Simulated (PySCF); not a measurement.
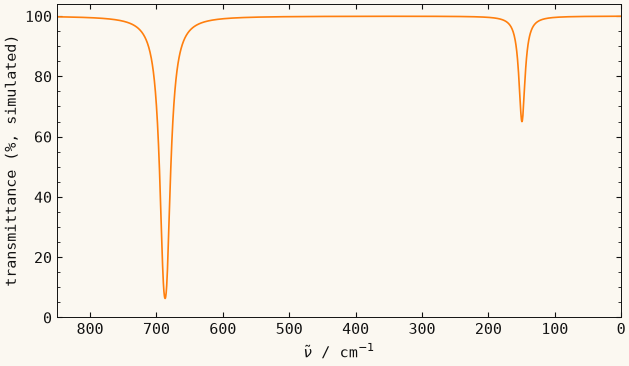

IR spectrum of ZrF₄, singlet, at a minimum, with Zr as the central atom. Unscaled harmonic wavenumbers and double-harmonic intensities, PBE/def2-SVP (ECP) in PySCF 2.14.0, isolated molecule. Structures are the lowest points that the searches found. Degenerate modes count as one line, with their intensities summed. Lorentzian lines of 10 cm⁻¹ full width. Close modes add up in the curve.

**Which point group goes with this spectrum?**

The calculation gave Td. Its 9 modes give 4 distinct wavenumbers, 2 with an intensity of 0.05 km/mol or more.
| cm⁻¹ | km/mol | symmetry |
| --- | --- | --- |
| 143.6 | 0.0 | e (×2) |
| 149.4 | 74.5 | t2 (×3) |
| 660.3 | 0.0 | a1 |
| 686.9 | 477.4 | t2 (×3) |

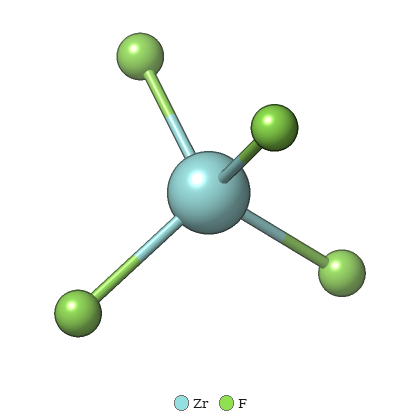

Known limits of this run: closed-shell stability not tested; double-zeta basis on some or all atoms.
